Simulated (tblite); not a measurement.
# Geometry relaxation, with input and output: C4H8S3Si (part 1 of 2)

- system: C4H8S3Si
- method: GFN2-xTB geometry optimisation, gas phase (tblite 0.8.0)

It belongs to a series of runs on one base structure; here: H on Si replaced by C(S)CH3.

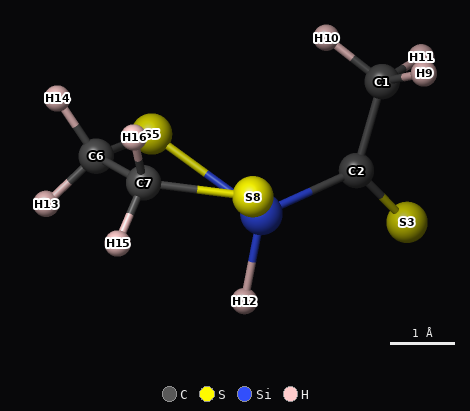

The input geometry (ball-and-stick view, seen at a tilt; atoms are numbered from 1 in the order of the input). Bond lengths as drawn: C–C 1.44 to 1.49 Å, C–H 1.10 to 1.14 Å, C–S 1.44 to 1.76 Å, C–Si 1.82 Å, H–Si 1.45 Å and S–Si 2.14 to 2.17 Å.

## Input file
```
{"job": {"kind": "relax", "xc": "GFN2-xTB", "basis": "xTB"}, "charge": 0, "multiplicity": 1}
C     -2.626900     0.626600     0.930800
C     -2.190800     0.071700    -0.383000
S     -3.171500    -0.189100    -1.400000
Si    -0.439700    -0.296700    -0.706400
S      0.472900    -1.491600     0.863000
C      2.121100    -0.870000     0.787000
C      2.325300     0.470100     0.293900
S      0.896300     1.324000    -0.283200
H     -2.634700     1.725300     0.976600
H     -2.069300     0.156600     1.789900
H     -3.711300     0.334200     1.129500
H     -0.179300    -0.848600    -2.027200
H      2.733300    -1.600200     0.192300
H      2.580600    -0.962100     1.821300
H      3.067300     0.458200    -0.541100
H      2.819000     1.100500     1.079900
```

The first line tells a small driver script what to run in tblite; the rest is the geometry in Å.

Command:
```bash
OMP_NUM_THREADS=1 python <driver script> task.json out
```

## The program's output
```
step      E/eV     max force
  0    -654.73567   13.593
  1    -655.68007    5.755
  2    -656.11743    3.228
  3    -656.26801    1.886
  4    -656.31060    0.365
  5    -656.32399    0.270
  6    -656.35021    0.272
  7    -656.35370    0.242
  8    -656.36205    0.123
  9    -656.36385    0.121
 10    -656.36558    0.097
 11    -656.36689    0.109
 12    -656.36806    0.095
 13    -656.36869    0.064
 14    -656.36915    0.049
 15    -656.36964    0.051
 16    -656.37018    0.071
 17    -656.37064    0.065
 18    -656.37101    0.051
 19    -656.37144    0.058
 20    -656.37210    0.073
 21    -656.37308    0.114
 22    -656.37427    0.121
 23    -656.37541    0.089
 24    -656.37654    0.079
 25    -656.37778    0.103
 26    -656.37910    0.103
 27    -656.38037    0.083
 28    -656.38139    0.068
 29    -656.38213    0.064
 30    -656.38277    0.057
 31    -656.38357    0.079
 32    -656.38480    0.096
 33    -656.38681    0.129
 34    -656.38973    0.172
 35    -656.39305    0.182
 36    -656.39641    0.158
 37    -656.39909    0.144
 38    -656.40088    0.342
 39    -656.40645    0.165
 40    -656.41450    0.149
 41    -656.42981    0.294
 42    -656.43643    0.352
 43    -656.45191    0.351
 44    -656.46944    0.324
 45    -656.48555    0.407
 46    -656.48712    0.491
 47    -656.50672    0.269
 48    -656.51398    0.236
 49    -656.52592    0.230
 50    -656.53105    0.212
 51    -656.53848    0.169
 52    -656.54140    0.123
 53    -656.54316    0.097
 54    -656.54502    0.113
 55    -656.54687    0.089
 56    -656.54822    0.084
 57    -656.54936    0.094
 58    -656.55059    0.101
 59    -656.55188    0.098
 60    -656.55300    0.083
 61    -656.55384    0.069
 62    -656.55447    0.069
 63    -656.55503    0.063
 64    -656.55557    0.055
 65    -656.55621    0.086
 66    -656.55709    0.077
 67    -656.55823    0.088
 68    -656.55941    0.076
 69    -656.56054    0.083
 70    -656.56169    0.097
 71    -656.56314    0.101
 72    -656.56475    0.104
 73    -656.56623    0.080
 74    -656.56757    0.095
 75    -656.56906    0.086
 76    -656.57059    0.092
 77    -656.57172    0.097
 78    -656.57230    0.050
 79    -656.57266    0.044
 80    -656.57298    0.054
 81    -656.57348    0.049
 82    -656.57392    0.040
 83    -656.57431    0.038
 84    -656.57456    0.041
 85    -656.57478    0.042
 86    -656.57502    0.050
 87    -656.57534    0.052
 88    -656.57572    0.042
 89    -656.57615    0.055
 90    -656.57663    0.062
 91    -656.57722    0.066
 92    -656.57796    0.059
 93    -656.57878    0.064
 94    -656.57951    0.067
 95    -656.58008    0.069
 96    -656.58055    0.061
 97    -656.58100    0.045
 98    -656.58146    0.047
 99    -656.58181    0.042
100    -656.58203    0.030
101    -656.58219    0.023
102    -656.58229    0.017
103    -656.58233    0.012
104    -656.58236    0.011
105    -656.58238    0.011
106    -656.58240    0.009
```

## Trajectory as extended XYZ (Å, eV, eV/Å), 30 of the 107 frames kept, from step=0 to step=106
```
16
Properties=species:S:1:pos:R:3:forces:R:3 step=0 energy=-654.73567
C    -2.6269    0.6266    0.9308   -1.0560  -0.6880   1.9650
C    -2.1908    0.0717   -0.3830    6.7380   2.8570   9.3160
S    -3.1715   -0.1891   -1.4000   -8.9640  -2.5930  -9.8840
Si   -0.4397   -0.2967   -0.7064    2.8080  -0.4790   0.4790
S     0.4729   -1.4916    0.8630   -1.3350  -0.6940   0.0890
C     2.1211   -0.8700    0.7870    1.8830  -2.8510   1.3950
C     2.3253    0.4701    0.2939    2.1680   2.1670  -0.6050
S     0.8963    1.3240   -0.2832   -0.9870   1.3910  -0.5690
H    -2.6347    1.7253    0.9766    0.4890  -0.4270  -0.0330
H    -2.0693    0.1566    1.7899   -0.1540   0.8200  -0.7870
H    -3.7113    0.3342    1.1295    1.0780   0.3130  -0.4420
H    -0.1793   -0.8486   -2.0272   -0.1280  -0.0510  -0.0860
H     2.7333   -1.6002    0.1923   -0.5930   0.3520   0.1980
H     2.5806   -0.9621    1.8213   -0.8160  -0.0320  -0.7700
H     3.0673    0.4582   -0.5411   -0.4810   0.0750   0.2760
H     2.8190    1.1005    1.0799   -0.6500  -0.1580  -0.5440
16
Properties=species:S:1:pos:R:3:forces:R:3 step=4 energy=-656.31060
C    -2.6542    0.6155    0.9834   -0.0180  -0.1490  -0.1080
C    -2.1770    0.0967   -0.3225   -0.0940  -0.1030  -0.1520
S    -3.2506   -0.2170   -1.5058    0.1400  -0.0160  -0.1100
Si   -0.3635   -0.3097   -0.6922   -0.0140   0.1160   0.2120
S     0.4426   -1.5247    0.8759    0.0100  -0.2510   0.1200
C     2.1603   -0.9147    0.8086    0.0130  -0.0640  -0.0160
C     2.3655    0.4994    0.2851    0.0150   0.0460  -0.0520
S     0.8806    1.3824   -0.2999    0.0890   0.3430  -0.0870
H    -2.6132    1.7088    0.9845    0.2480  -0.1420   0.1200
H    -2.0643    0.1871    1.7904    0.1040   0.2620   0.0990
H    -3.6963    0.3396    1.1177   -0.1330   0.0030   0.0420
H    -0.1833   -0.8521   -2.0321   -0.0140  -0.0130   0.0460
H     2.7227   -1.6079    0.1883   -0.0620  -0.1830  -0.0620
H     2.5574   -0.9719    1.8192   -0.1760  -0.1730   0.1250
H     3.0633    0.4658   -0.5482    0.0070   0.1240  -0.1270
H     2.8024    1.1117    1.0713   -0.1160   0.2020  -0.0490
16
Properties=species:S:1:pos:R:3:forces:R:3 step=7 energy=-656.35370
C    -2.6586    0.6004    0.9781    0.0150  -0.0030   0.0180
C    -2.1839    0.0864   -0.3312    0.0190  -0.0640   0.0370
S    -3.2405   -0.2216   -1.5290    0.1260  -0.0070  -0.0440
Si   -0.3572   -0.2977   -0.6703    0.0070   0.0490   0.0350
S     0.4432   -1.5500    0.8858    0.0200   0.0990  -0.1160
C     2.1623   -0.9214    0.8069   -0.0500   0.0320  -0.0300
C     2.3674    0.5038    0.2796   -0.0420  -0.0190  -0.0020
S     0.8895    1.4165   -0.3103    0.0010  -0.1560  -0.0180
H    -2.5838    1.6909    0.9963    0.0750  -0.0330  -0.0560
H    -2.0535    0.2167    1.7996   -0.0050  -0.0180  -0.0320
H    -3.7074    0.3408    1.1222    0.0480   0.0210   0.0410
H    -0.1852   -0.8510   -2.0197    0.0050   0.0740   0.2300
H     2.7138   -1.6273    0.1830   -0.0610   0.0190   0.0450
H     2.5357   -0.9925    1.8301   -0.0650  -0.0570  -0.0750
H     3.0626    0.4807   -0.5612   -0.0470   0.0460   0.0340
H     2.7880    1.1342    1.0637   -0.0460   0.0170  -0.0670
16
Properties=species:S:1:pos:R:3:forces:R:3 step=11 energy=-656.36689
C    -2.6551    0.5954    0.9790    0.0100   0.0100   0.0360
C    -2.1827    0.0740   -0.3244   -0.0060   0.0080   0.0050
S    -3.2123   -0.2255   -1.5452    0.0290  -0.0170  -0.0250
Si   -0.3604   -0.2859   -0.6517   -0.0040  -0.0060  -0.0170
S     0.4399   -1.5462    0.8743   -0.0210  -0.0630   0.0860
C     2.1541   -0.9193    0.8005   -0.0240  -0.0250  -0.0010
C     2.3615    0.5030    0.2771   -0.0190   0.0340  -0.0160
S     0.8894    1.4116   -0.3179   -0.0070   0.0930  -0.0020
H    -2.5612    1.6838    0.9850    0.0260   0.0030  -0.0390
H    -2.0488    0.2152    1.7997    0.0070  -0.0480   0.0060
H    -3.7034    0.3461    1.1323   -0.0050   0.0300   0.0270
H    -0.1825   -0.8415   -1.9846    0.0210  -0.0170  -0.0340
H     2.7027   -1.6302    0.1841   -0.0010   0.0070  -0.0510
H     2.5188   -1.0065    1.8232   -0.0040   0.0230   0.0080
H     3.0566    0.4909   -0.5616    0.0090  -0.0210  -0.0140
H     2.7759    1.1439    1.0537   -0.0110  -0.0120   0.0320
16
Properties=species:S:1:pos:R:3:forces:R:3 step=15 energy=-656.36964
C    -2.6525    0.5949    0.9830    0.0040  -0.0170  -0.0360
C    -2.1826    0.0714   -0.3213    0.0250  -0.0160  -0.0130
S    -3.1987   -0.2296   -1.5530   -0.0070  -0.0020   0.0150
Si   -0.3592   -0.2845   -0.6473    0.0230  -0.0150   0.0150
S     0.4345   -1.5516    0.8833   -0.0010   0.0490  -0.0150
C     2.1476   -0.9204    0.7975   -0.0030   0.0240  -0.0060
C     2.3557    0.5062    0.2749   -0.0110  -0.0190   0.0150
S     0.8865    1.4224   -0.3198   -0.0110  -0.0380   0.0140
H    -2.5493    1.6827    0.9753    0.0310  -0.0150   0.0280
H    -2.0466    0.2052    1.8007   -0.0080   0.0120  -0.0070
H    -3.7023    0.3546    1.1409   -0.0010   0.0290   0.0080
H    -0.1771   -0.8419   -1.9805    0.0200  -0.0060  -0.0050
H     2.6976   -1.6275    0.1757   -0.0360   0.0220  -0.0070
H     2.5140   -1.0053    1.8204    0.0160   0.0120  -0.0240
H     3.0546    0.4898   -0.5622   -0.0280   0.0020   0.0180
H     2.7701    1.1426    1.0562   -0.0120  -0.0200   0.0000
16
Properties=species:S:1:pos:R:3:forces:R:3 step=18 energy=-656.37101
C    -2.6500    0.5925    0.9809    0.0190   0.0070   0.0000
C    -2.1782    0.0675   -0.3223   -0.0180  -0.0140   0.0060
S    -3.1929   -0.2327   -1.5549   -0.0140  -0.0080   0.0020
Si   -0.3541   -0.2868   -0.6464   -0.0440  -0.0120  -0.0020
S     0.4324   -1.5479    0.8899   -0.0360   0.0210  -0.0010
C     2.1420   -0.9181    0.7951    0.0090  -0.0070   0.0090
C     2.3491    0.5066    0.2755    0.0130   0.0100   0.0110
S     0.8834    1.4232   -0.3177   -0.0270   0.0010   0.0030
H    -2.5368    1.6790    0.9745    0.0350   0.0060   0.0180
H    -2.0472    0.2007    1.7993    0.0080  -0.0060   0.0050
H    -3.7020    0.3654    1.1472    0.0170   0.0030  -0.0480
H    -0.1701   -0.8433   -1.9797    0.0230  -0.0090  -0.0020
H     2.6883   -1.6219    0.1681   -0.0160  -0.0170  -0.0130
H     2.5148   -1.0016    1.8147    0.0320  -0.0170   0.0090
H     3.0488    0.4888   -0.5596   -0.0030   0.0190  -0.0120
H     2.7648    1.1377    1.0589    0.0010   0.0240   0.0160
16
Properties=species:S:1:pos:R:3:forces:R:3 step=22 energy=-656.37427
C    -2.6366    0.5902    0.9771   -0.0010   0.0330   0.0470
C    -2.1765    0.0531   -0.3238   -0.0220   0.0410  -0.0140
S    -3.1887   -0.2441   -1.5584   -0.0580  -0.0140   0.0070
Si   -0.3568   -0.2962   -0.6479    0.0440   0.0270  -0.0480
S     0.4162   -1.5308    0.9089    0.0730  -0.0400   0.0880
C     2.1320   -0.9153    0.7930   -0.0130  -0.0100  -0.0060
C     2.3375    0.5121    0.2816   -0.0320   0.0230  -0.0110
S     0.8655    1.4241   -0.3103    0.0210   0.0060   0.0110
H    -2.4893    1.6726    0.9815    0.0180   0.0190  -0.0370
H    -2.0451    0.1872    1.7984   -0.0010  -0.0610  -0.0010
H    -3.6945    0.3928    1.1397    0.0010  -0.0020  -0.0320
H    -0.1431   -0.8514   -1.9781   -0.0050  -0.0120   0.0140
H     2.6571   -1.6166    0.1449   -0.0090  -0.0200   0.0190
H     2.5302   -1.0030    1.8035   -0.0160  -0.0690  -0.0250
H     3.0328    0.4967   -0.5575    0.0120   0.0430   0.0210
H     2.7517    1.1376    1.0711   -0.0110   0.0350  -0.0320
16
Properties=species:S:1:pos:R:3:forces:R:3 step=26 energy=-656.37910
C    -2.6174    0.5923    0.9758    0.0040  -0.0250  -0.0820
C    -2.1765    0.0439   -0.3302    0.0550   0.0210  -0.0180
S    -3.1978   -0.2623   -1.5567   -0.0160   0.0100   0.0810
Si   -0.3531   -0.3056   -0.6510   -0.0050  -0.0360   0.0960
S     0.4062   -1.5125    0.9494   -0.0480   0.0450  -0.0580
C     2.1187   -0.9126    0.7880    0.0300   0.0080  -0.0130
C     2.3177    0.5224    0.2890    0.0330  -0.0210   0.0140
S     0.8444    1.4285   -0.2989   -0.0090   0.0140  -0.0170
H    -2.4199    1.6676    0.9832   -0.0120  -0.0250  -0.0050
H    -2.0446    0.1547    1.7954   -0.0530  -0.0200  -0.0540
H    -3.6835    0.4306    1.1219    0.0070   0.0390   0.0330
H    -0.1078   -0.8672   -1.9731   -0.0200  -0.0230   0.0280
H     2.6132   -1.6147    0.1176    0.0230   0.0150  -0.0250
H     2.5482   -1.0237    1.7828    0.0060  -0.0190  -0.0050
H     3.0145    0.5196   -0.5490    0.0250   0.0080   0.0190
H     2.7299    1.1480    1.0793   -0.0210   0.0090   0.0070
16
Properties=species:S:1:pos:R:3:forces:R:3 step=29 energy=-656.38213
C    -2.6046    0.5924    0.9670   -0.0160   0.0130   0.0110
C    -2.1697    0.0414   -0.3371   -0.0350  -0.0210   0.0070
S    -3.2078   -0.2735   -1.5447   -0.0140  -0.0100  -0.0170
Si   -0.3492   -0.3150   -0.6451   -0.0180   0.0240  -0.0290
S     0.3974   -1.4953    0.9717    0.0020  -0.0290   0.0080
C     2.1125   -0.9102    0.7827    0.0080  -0.0220  -0.0030
C     2.3071    0.5277    0.2953    0.0240   0.0250   0.0010
S     0.8307    1.4305   -0.2930    0.0160   0.0010  -0.0310
H    -2.3759    1.6611    0.9824    0.0040  -0.0180   0.0220
H    -2.0521    0.1280    1.7850   -0.0160   0.0060  -0.0210
H    -3.6748    0.4617    1.1140   -0.0010   0.0300  -0.0120
H    -0.0878   -0.8809   -1.9638   -0.0270  -0.0230   0.0520
H     2.5871   -1.6102    0.0964    0.0230   0.0200  -0.0500
H     2.5608   -1.0404    1.7665    0.0140   0.0140   0.0090
H     3.0063    0.5361   -0.5395    0.0450  -0.0110  -0.0090
H     2.7124    1.1555    1.0859   -0.0090   0.0010   0.0630
16
Properties=species:S:1:pos:R:3:forces:R:3 step=33 energy=-656.38681
C    -2.5934    0.5953    0.9554   -0.0220   0.0070   0.0360
C    -2.1746    0.0306   -0.3458   -0.0510   0.0190  -0.0020
S    -3.2281   -0.2953   -1.5356    0.0100  -0.0300  -0.0550
Si   -0.3507   -0.3188   -0.6367   -0.0230  -0.0060   0.0600
S     0.3892   -1.4798    1.0023    0.0970   0.0350  -0.0500
C     2.1084   -0.9104    0.7711    0.0060   0.0720  -0.0340
C     2.3020    0.5409    0.3066   -0.0260  -0.0470   0.0260
S     0.8217    1.4343   -0.2995    0.0730  -0.0360  -0.0290
H    -2.3075    1.6473    0.9902    0.0320   0.0500   0.0070
H    -2.0691    0.0905    1.7650    0.0050  -0.0180   0.0760
H    -3.6674    0.5203    1.0989   -0.0630   0.0050  -0.0180
H    -0.0710   -0.9142   -1.9320   -0.0120  -0.0550  -0.0600
H     2.5571   -1.5938    0.0476   -0.0290   0.0360   0.0570
H     2.5829   -1.0610    1.7420    0.0100   0.0010  -0.0890
H     3.0123    0.5581   -0.5229    0.0010   0.0330   0.1250
H     2.6808    1.1650    1.1170   -0.0070  -0.0670  -0.0490
16
Properties=species:S:1:pos:R:3:forces:R:3 step=37 energy=-656.39909
C    -2.5969    0.6093    0.9451   -0.0050  -0.0470  -0.0400
C    -2.2046    0.0265   -0.3585    0.0890   0.0360   0.0420
S    -3.2721   -0.3364   -1.5257    0.1240   0.0050   0.0280
Si   -0.3666   -0.3197   -0.6155    0.0020  -0.0720  -0.0710
S     0.4125   -1.4571    1.0242   -0.1320  -0.0120   0.0450
C     2.1173   -0.8998    0.7404   -0.0220  -0.0430   0.0020
C     2.3050    0.5555    0.3319   -0.0290   0.0590  -0.0310
S     0.8449    1.4240   -0.3411   -0.0890   0.0140  -0.1090
H    -2.2175    1.6304    1.0111    0.0190   0.0100   0.0110
H    -2.1192    0.0319    1.7387   -0.0910   0.0570   0.0830
H    -3.6759    0.6202    1.0693   -0.0400  -0.0030   0.0360
H    -0.0808   -0.9949   -1.8737   -0.0340   0.0200  -0.0550
H     2.5310   -1.5497   -0.0253    0.0180  -0.1260  -0.0680
H     2.6273   -1.0911    1.6806    0.1080  -0.0350   0.0430
H     3.0585    0.5997   -0.4529    0.0860   0.0880   0.0390
H     2.6294    1.1600    1.1749   -0.0040   0.0520   0.0460
16
Properties=species:S:1:pos:R:3:forces:R:3 step=40 energy=-656.41450
C    -2.5947    0.6148    0.9398    0.0140  -0.0070   0.0190
C    -2.2061    0.0253   -0.3601    0.0700  -0.0410   0.0510
S    -3.2712   -0.3606   -1.5211    0.0860   0.0200   0.0070
Si   -0.3717   -0.3357   -0.6115    0.0690   0.0390  -0.1100
S     0.4088   -1.4372    1.0456   -0.0080  -0.0560   0.1210
C     2.1160   -0.8975    0.7241   -0.0410  -0.0270  -0.0220
C     2.2947    0.5674    0.3440    0.0290   0.0310   0.0000
S     0.8404    1.4193   -0.3706   -0.0180  -0.0750  -0.0820
H    -2.1555    1.6102    1.0233   -0.0260   0.0470   0.0120
H    -2.1567    0.0106    1.7364   -0.0810   0.0170   0.0780
H    -3.6734    0.6774    1.0584   -0.0050   0.0050  -0.0160
H    -0.0771   -1.0332   -1.8561   -0.0520   0.0250  -0.0460
H     2.5001   -1.5378   -0.0668   -0.0170  -0.0720  -0.0660
H     2.6625   -1.1100    1.6405    0.0370  -0.0300   0.0230
H     3.0796    0.6363   -0.4069    0.0600   0.0580  -0.0340
H     2.5969    1.1596    1.2046   -0.1170   0.0670   0.0640
16
Properties=species:S:1:pos:R:3:forces:R:3 step=44 energy=-656.46944
C    -2.6094    0.6501    0.9374    0.0720  -0.0900   0.0390
C    -2.2100    0.0141   -0.3425    0.0740  -0.0650   0.1040
S    -3.2441   -0.4448   -1.5063    0.0240   0.0870   0.0860
Si   -0.3737   -0.3704   -0.6024    0.0050  -0.1850   0.2380
S     0.4504   -1.3867    1.1156   -0.0020   0.1410  -0.1280
C     2.1362   -0.8845    0.6412    0.1620  -0.0800   0.0160
C     2.2995    0.6070    0.3909   -0.1040  -0.0540   0.0670
S     0.8976    1.3508   -0.5508    0.2780   0.0570   0.0060
H    -1.9811    1.5299    1.0873   -0.1440   0.0930   0.0600
H    -2.3674   -0.0415    1.7500    0.0050   0.0030  -0.0160
H    -3.6694    0.9017    1.0079    0.1670  -0.0050  -0.2140
H    -0.1438   -1.1974   -1.7803   -0.0350   0.0550  -0.0430
H     2.4059   -1.4826   -0.2319   -0.0450   0.1580  -0.0620
H     2.7893   -1.1874    1.4603   -0.0380   0.0120   0.0430
H     3.2069    0.7969   -0.1863   -0.1210  -0.0770  -0.0810
H     2.4054    1.1539    1.3333   -0.2980  -0.0500  -0.1170
16
Properties=species:S:1:pos:R:3:forces:R:3 step=48 energy=-656.51398
C    -2.6068    0.6548    0.9485    0.0180   0.0060  -0.0060
C    -2.1874   -0.0019   -0.3125    0.0620   0.0310   0.0290
S    -3.2174   -0.4469   -1.4857    0.0130   0.0520   0.0660
Si   -0.3594   -0.3943   -0.5918    0.0150  -0.0140   0.0440
S     0.4790   -1.3623    1.1269    0.0060  -0.0480   0.0470
C     2.1618   -0.8849    0.6181   -0.0330  -0.0350   0.0340
C     2.3050    0.6074    0.4072   -0.1370  -0.0410  -0.0830
S     0.9615    1.3047   -0.6243   -0.1040   0.0640  -0.2020
H    -1.9787    1.5281    1.1228    0.0290   0.0190   0.0740
H    -2.4481   -0.0411    1.7739    0.0970  -0.0030   0.0340
H    -3.6515    0.9531    0.9562   -0.0660  -0.0350  -0.1720
H    -0.1911   -1.2293   -1.7800    0.0100   0.0760   0.0550
H     2.3792   -1.4563   -0.2829    0.0900   0.1010  -0.0750
H     2.8260   -1.2113    1.4130    0.0810  -0.0500   0.0850
H     3.2317    0.8419   -0.1197   -0.0260  -0.0760   0.0650
H     2.2888    1.1473    1.3539   -0.0550  -0.0470   0.0060
16
Properties=species:S:1:pos:R:3:forces:R:3 step=51 energy=-656.53848
C    -2.6072    0.6613    0.9627   -0.0100   0.0230  -0.0230
C    -2.1582   -0.0070   -0.2792   -0.0010   0.0550  -0.0210
S    -3.1842   -0.4363   -1.4628   -0.0060   0.0170   0.0170
Si   -0.3444   -0.4121   -0.5792    0.0310   0.0960  -0.0010
S     0.5051   -1.3589    1.1410   -0.0260  -0.1270   0.0210
C     2.1785   -0.8921    0.6064   -0.0310   0.0680  -0.0290
C     2.2850    0.6038    0.4068    0.0000   0.0500   0.0140
S     0.9964    1.2726   -0.7197   -0.0250  -0.1660   0.0200
H    -1.9818    1.5287    1.1657    0.0750   0.0440   0.0400
H    -2.4950   -0.0272    1.8036    0.0130   0.0160  -0.0260
H    -3.6450    0.9754    0.8871   -0.0640  -0.0500   0.0210
H    -0.2286   -1.2359   -1.7774    0.0610  -0.0110   0.0440
H     2.3783   -1.4203   -0.3245    0.0990  -0.0590   0.0190
H     2.8631   -1.2323    1.3861   -0.0260   0.0540  -0.0990
H     3.2417    0.8615   -0.0522   -0.0540  -0.0150   0.0630
H     2.1886    1.1276    1.3592   -0.0340   0.0060  -0.0590
```

Timing: the GFN2-xTB geometry optimisation behind this (16 atoms in its input) took 1.5 s of wall time on one thread of Intel Xeon at 2.7 GHz, with a peak memory of 0.18 GiB. The host was shared, so the time is rough.
